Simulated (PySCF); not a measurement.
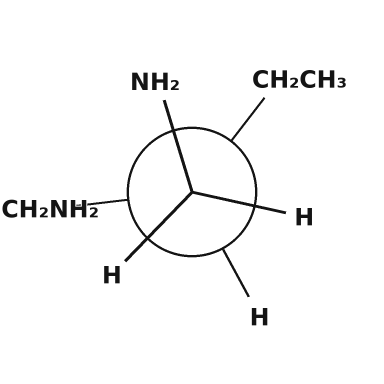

A Newman projection along the C–C bond, carbon in front; angles are drawn as computed, but eclipsed bonds slightly apart. Geometry: a frame of a GFN2-xTB molecular-dynamics simulation, not a minimum.

Question: Which molecule is it?

Answer: C5H14N2, CCC(CN)CN

Question: What is the torsion angle from the front NH2 to the back CH2CH3? The sign is positive where the front bond must turn clockwise to cover the back bond.

Answer: 55°, synclinal (gauche).

The PBE0/pcSseg-1 NMR shielding run behind this (21 atoms in its input) needed 20 s of wall time on one thread of Arm Neoverse V2, with a peak memory of 0.85 GiB. The host was shared with other jobs.
